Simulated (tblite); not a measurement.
**Run report: CH6N2Si, energy and gradient calculation**

- system: CH6N2Si, SMILES N=CN[SiH3]
- method: GFN1-xTB, R-SCC (tblite 0.8.0)

The geometry comes from this level: GFN2-xTB.

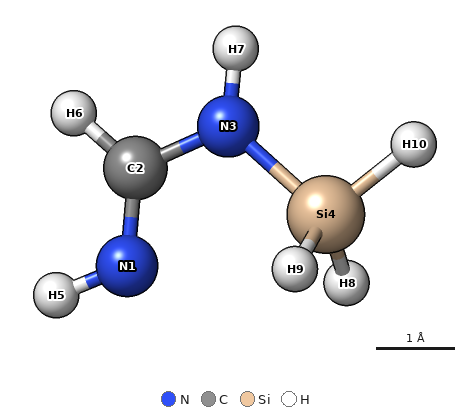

Figure 1. The structure (ball-and-stick view, seen at a tilt; atoms are numbered from 1 in the order of the input). Bond lengths as drawn: C–H 1.10 Å, C–N 1.27 to 1.34 Å, H–N 1.01 Å, H–Si 1.46 to 1.47 Å and N–Si 1.75 Å.

## The input (calc.py)
```python
import json
import numpy as np
from tblite.interface import Calculator
from tblite.interface import symbols_to_numbers

geometry = """
N     -1.373760     0.687900    -0.393500
C     -0.191140     1.138320    -0.428810
N      0.797370     0.319810    -0.027750
Si     0.302210    -1.277110     0.489310
H     -2.097780     1.326770    -0.702970
H      0.112310     2.143210    -0.758490
H      1.740080     0.668430    -0.046310
H     -0.319530    -1.970670    -0.630830
H     -0.562650    -1.153890     1.655330
H      1.592880    -1.882770     0.844030
"""
lines = [l.split() for l in geometry.strip().splitlines()]
symbols = [l[0] for l in lines]
numbers = np.array(symbols_to_numbers(symbols))
positions = np.array([l[1:4] for l in lines], float) / 0.5291772

calculator = Calculator("GFN1-xTB", numbers, positions, charge=0, uhf=0)
calculator.set("verbosity", 0)
calculator.set("accuracy", 0.1)
sp = calculator.singlepoint()

print(f"E(total): {sp.get('energy') * 627.5095:.8f} kcal/mol")
eps = np.atleast_2d(sp.get("orbital-energies")) * 27.211386
occ = np.atleast_2d(sp.get("orbital-occupations"))
filled = occ.sum(axis=0) if eps.shape[0] == 1 else occ[0]
homo = np.nonzero(filled > 0.5)[0].max()
print(f"HOMO {eps[0, homo]:.4f} eV")
if homo + 1 < eps.shape[1]:
    print(f"LUMO {eps[0, homo + 1]:.4f} eV, gap {eps[0, homo + 1] - eps[0, homo]:.4f} eV")
mu = sp.get("dipole") * 2.541746
print(f"|mu|: {np.linalg.norm(mu):.4f} D, components " + " ".join(f"{c:.4f}" for c in mu))
q = sp.get("charges")
g = sp.get("gradient")
print("atom     charge      dE/dx        dE/dy        dE/dz   (Eh/bohr)")
for i, s in enumerate(symbols):
    print(f"{s:<2}{i + 1:<3} {q[i]:9.4f} {g[i, 0]:12.7f} {g[i, 1]:12.7f} {g[i, 2]:12.7f}")
print(f"gradient norm {np.linalg.norm(g):.6f} Eh/bohr")
out = {k: np.asarray(sp.get(k)).tolist() for k in ("energy", "gradient", "charges", "dipole", "orbital-energies", "orbital-occupations")}
out.update(symbols=symbols, positions=(positions * 0.529177210903).tolist())
json.dump(out, open("results.json", "w"))
```

Machine: 1 thread of Intel Xeon @ 2.50GHz (Skylake/Cascade Lake), 189 GiB of memory available, shared host.

Run as:
```bash
python calc.py
```

## Output
```
E(total): -8551.00802839 kcal/mol
HOMO -11.1745 eV
LUMO -6.4599 eV, gap 4.7145 eV
|mu|: 3.5754 D, components 1.8148 2.9556 -0.8685
atom     charge      dE/dx        dE/dy        dE/dz   (Eh/bohr)
N 1     -0.4535    0.0016362    0.0169000   -0.0057929
C 2      0.3118    0.0005990   -0.0224444    0.0080884
N 3     -0.3720   -0.0166488    0.0180451   -0.0083243
Si4      0.3041    0.0086711   -0.0037931    0.0021716
H 5      0.1970    0.0014593   -0.0016768    0.0007382
H 6      0.0022    0.0027269   -0.0010395    0.0006477
H 7      0.2143   -0.0013592   -0.0065917    0.0023053
H 8     -0.0601   -0.0015938   -0.0010479   -0.0043722
H 9     -0.0603   -0.0024081    0.0018696    0.0036936
H 10    -0.0835    0.0069173   -0.0002214    0.0008446
gradient norm 0.042628 Eh/bohr
```

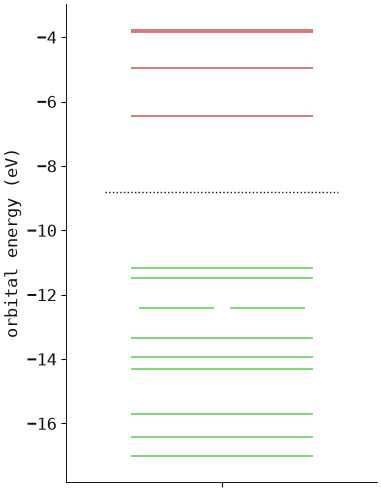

Figure 2. Orbital energies near the frontier; the dotted line parts filled from empty levels, and levels within 0.02 eV of each other stand side by side. Highest filled −11.17 eV, lowest empty −6.46 eV, 4.71 eV apart.

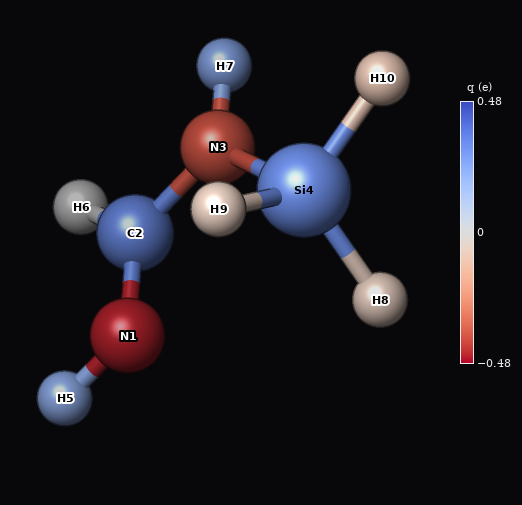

Figure 3. Mulliken charges, as the colour of each atom (ball-and-stick view, seen at a tilt; atoms are numbered from 1 in the order of the input). By element: N −0.45 to −0.37, C +0.31, Si +0.30 and H −0.08 to +0.21 e.

## Key numbers

```tsv
quantity	value
outcome	converged
total energy	−13.626898 hartree
basis functions	33
largest force	1.333 eV/Å
HOMO	−11.17 eV
LUMO	−6.46 eV
dipole moment	3.58 D
peak memory	0.067 GiB
```

The tblite run behind this (10 atoms in its input) took 0.35 s on one thread of Intel Xeon at 2.5 GHz (Skylake/Cascade Lake). The machine was shared, so the time is rough.
